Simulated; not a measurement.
This input was run:

```
crystal:
  lattice:
    - [4.168948, -0.044058, -0.014889]
    - [-0.044058, 3.962224, -0.039087]
    - [-0.030377, -0.079747, 8.323785]
  atoms:
    - { symbol: Se, position: [0.99187, 0.990485, 0.999033] }
    - { symbol: Se, position: [0.529376, 0.474168, 0.0168] }
    - { symbol: Se, position: [0.519982, 0.015869, 0.626478] }
    - { symbol: Se, position: [0.025673, 0.519975, 0.389741] }
    - { symbol: Cm, position: [0.504954, 0.011478, 0.283159], spin: 7.0 }
    - { symbol: Cm, position: [0.996026, 0.513652, 0.746475], spin: 7.0 }
kpoints:
  mp_grid: { grid: [4, 5, 2], shift: [0.0, 0.5, 0.0] }
magnetization:
  spin_polarized: true
scf:
  occupations: { method: fermi_dirac, width: 0.0519 }
  lower_state_search: "off"
  max_iter: 200
hamiltonian:
  pseudopotentials: { kind: paw }
  xc: pbe
basis:
  ecutwfc: 420
  fft_grid_basis: typed
output:
  forces: true
  stress: true
  eigenvalues: true
  populations: true
  elf: true
  write_potential: true
  volumetric_format: npy
  dos:
    e_range: [-12, 8]
    de: 0.05
    projected: { site_lists: { Cm: [Cm], Se: [Se] } }
checkpoint:
  read: saved_state
```

What will the density of states look like?

It is a metal. The density of states at the Fermi level is about 1.6 per eV and cell (mean within 0.25 eV), or 0.26 per atom. By projected weight, the states within 0.3 eV of the Fermi level are Se 4p (65 %) and Cm 5f (25 %). At the Fermi level spin up gives about 0.74 and spin down about 0.84 states per eV, a polarisation (up − down)/(up + down) of about −0.1. The two spin channels differ: the cell has a net moment of 13.8 μB, with spin up in the majority.

The run may have settled in a state above the lowest, so this need not be the ground state. The structure was built from a prototype or by substitution, so it need not be a known phase. The atoms aren't at rest in this cell (largest force 1.5 eV/Å), so the relaxed material can differ. Spin-orbit coupling is left out, which matters for Cm.

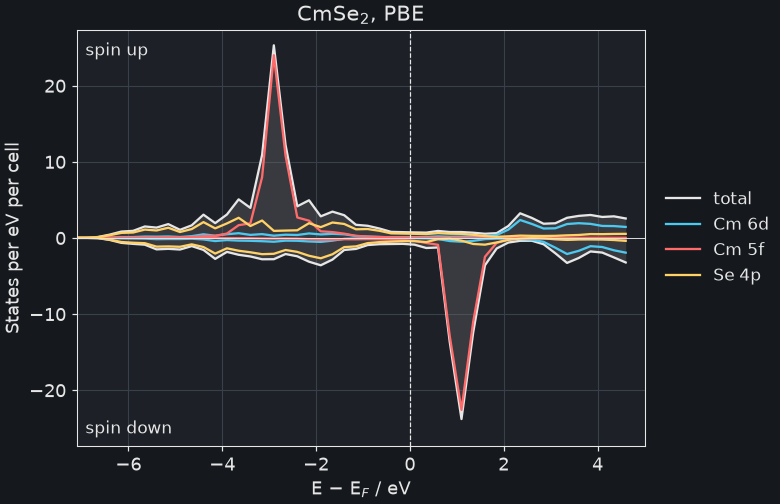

Density of states. Energies are counted from the Fermi level. The partial curves are projected on Löwdin-orthogonalised atomic shells. Spin-down states are drawn negative.

The picture comes from a calculation with the program.

Time and hardware: the run behind this (6 atoms in its input) took 58 s of wall time on one thread (processor not recorded). The program was a development build.
